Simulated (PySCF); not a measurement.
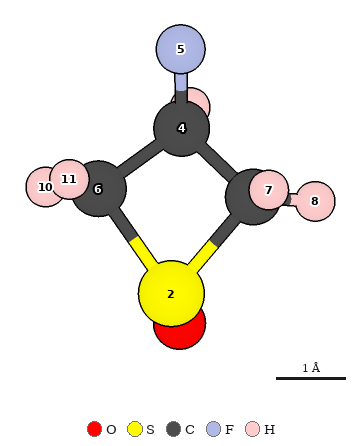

Fig. 1: The structure (ball-and-stick view, seen at a tilt; atoms are numbered from 1 in the order of the input). Bond lengths as drawn: C–C 1.52 Å, C–F 1.38 Å, C–H 1.08 to 1.09 Å, C–S 1.87 Å and O–S 1.45 Å.

NMR shielding calculation, with input and output: C$_{3}$H$_{5}$FOS

System: C$_{3}$H$_{5}$FOS.
Method: GIAO CAM-B3LYP/pcSseg-1 NMR shielding, non-relativistic, gas phase (PySCF 2.14.0).

The geometry comes from this level: GFN2-xTB. Figures and captions count atoms from 1; the log counts them from 0 in places.

Log:
```
coarse grid: 10160 points
cycle   1  E = -690.0995193872  dE =  1.265e+00  |g| = 1.023e+00  |ddm| = 3.114e+00
cycle   2  E = -689.6378665971  dE =  4.617e-01  |g| = 1.874e+00  |ddm| = 2.745e+00
cycle   3  E = -690.2890161520  dE = -6.511e-01  |g| = 1.868e-01  |ddm| = 2.032e+00
cycle   4  E = -690.2944396413  dE = -5.423e-03  |g| = 9.618e-02  |ddm| = 2.185e-01
cycle   5  E = -690.2959391029  dE = -1.499e-03  |g| = 1.336e-02  |ddm| = 6.670e-02
cycle   6  E = -690.2959698324  dE = -3.073e-05  |g| = 5.701e-03  |ddm| = 1.521e-02
cycle   7  E = -690.2959771429  dE = -7.311e-06  |g| = 1.036e-03  |ddm| = 4.948e-03
final grid: 95048 points
cycle   8  E = -690.3574325919  dE = -1.910e-05  |g| = 5.232e-03  |ddm| = 1.193e-02
cycle   9  E = -690.3574285356  dE =  4.056e-06  |g| = 7.170e-03  |ddm| = 8.049e-03
cycle  10  E = -690.3574378883  dE = -9.353e-06  |g| = 7.561e-04  |ddm| = 5.144e-03
cycle  11  E = -690.3574379803  dE = -9.198e-08  |g| = 2.452e-04  |ddm| = 7.533e-04
cycle  12  E = -690.3574379907  dE = -1.046e-08  |g| = 7.283e-05  |ddm| = 2.817e-04
cycle  13  E = -690.3574379918  dE = -1.023e-09  |g| = 1.991e-05  |ddm| = 7.326e-05
cycle  14  E = -690.3574379919  dE = -1.191e-10  |g| = 5.014e-06  |ddm| = 3.897e-05
```

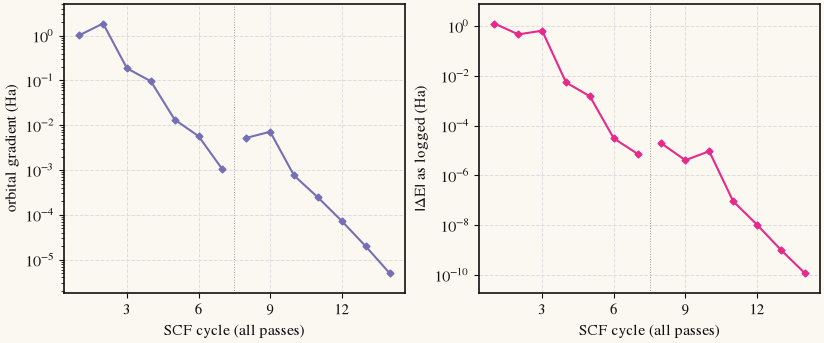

Fig. 2: Convergence of the self-consistent field: orbital gradient and size of the energy change against the SCF cycle. The dotted line marks the change from a coarse to the final integration grid. The first 7 cycles use a coarse grid, the final grid takes over at cycle 8, and the field converges after 14 cycles in all.

```
converged SCF energy = -690.3574379919

GIAO shielding tensors (ppm)
atom      isotropic    diamagn.    paramagn.     s11        s22        s33       span
  0 O      278.398     397.051    -118.653     12.684    303.580    518.929    506.245
  1 S      161.457    1051.209    -889.751    -74.725     69.736    489.361    564.087
  2 C      122.391     255.129    -132.738     85.831    116.976    164.367     78.536
  3 C       92.792     243.047    -150.256     61.527     76.143    140.704     79.177
  4 F      345.374     472.427    -127.053    273.251    375.661    387.212    113.961
  5 C      122.361     255.118    -132.758     85.786    116.952    164.344     78.559
  6 H       28.728      30.500      -1.772     26.504     28.352     31.329      4.825
  7 H       28.510      30.037      -1.527     26.276     26.836     32.418      6.142
  8 H       25.420      29.915      -4.495     22.030     25.999     28.229      6.199
  9 H       28.508      30.035      -1.527     26.275     26.833     32.416      6.142
 10 H       28.727      30.499      -1.772     26.503     28.352     31.326      4.824
```

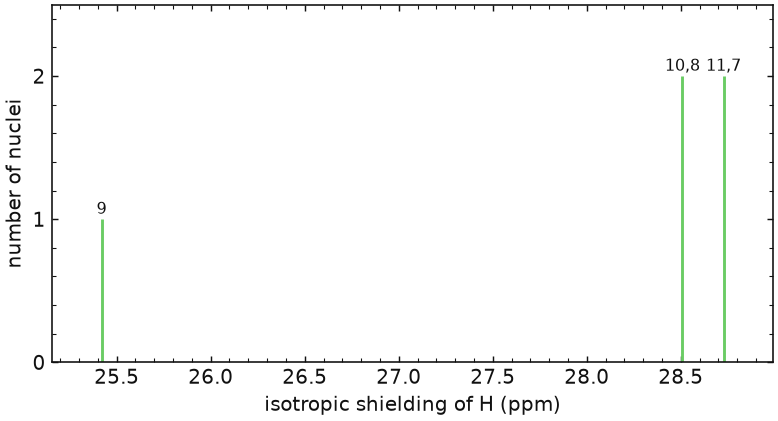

Fig. 3: Isotropic shieldings of the hydrogen nuclei in this fixed geometry, labelled by atom number; shielding grows to the right, so chemical shift grows to the left. The least shielded is H9 (25.4 ppm), the most shielded H7 (28.7 ppm).

The run was set up as follows.

Input file:
```
{"job": {"kind": "nmr", "xc": "CAM-B3LYP", "basis": "pcSseg-1", "pop": false}, "charge": 0, "multiplicity": 1}
O      2.177987    -0.977361    -0.251625
S      1.327219    -0.382598     0.767554
C      0.449851     1.074085    -0.013230
C     -0.676655     0.172415    -0.496161
F     -1.927835     0.732205    -0.361583
C     -0.418941    -0.981939     0.461155
H      0.118753     1.757947     0.763154
H      1.022549     1.594113    -0.773701
H     -0.577776    -0.111775    -1.547980
H     -0.489482    -1.984259     0.052170
H     -1.000247    -0.890161     1.374285
```

The first line tells a small driver script what to run in PySCF; the rest is the geometry in Å.

Run as:
```bash
OMP_NUM_THREADS=1 python <driver script> task.json out
```

Key numbers:

| quantity | value |
| --- | --- |
| outcome | converged |
| total energy | −690.357438 hartree |
| HOMO | −8.25 eV |
| LUMO | 1.21 eV |
| dipole moment | 2.10 D |
| isotropic shielding, O | 278.4 ppm |
| isotropic shielding, S | 161.5 ppm |
| isotropic shielding, C | 92.8 to 122.4 ppm |
| isotropic shielding, F | 345.4 ppm |
| isotropic shielding, H | 25.4 to 28.7 ppm |
| hardware | 1 CPU thread, shared host |
| wall time | 16 s |
| peak memory | 0.69 GiB |

Remarks:

Settings noted for this run: CAM-B3LYP/pcSseg-1.

Hardware used: one thread of Intel Xeon Platinum 8488C. The machine was shared with other jobs.
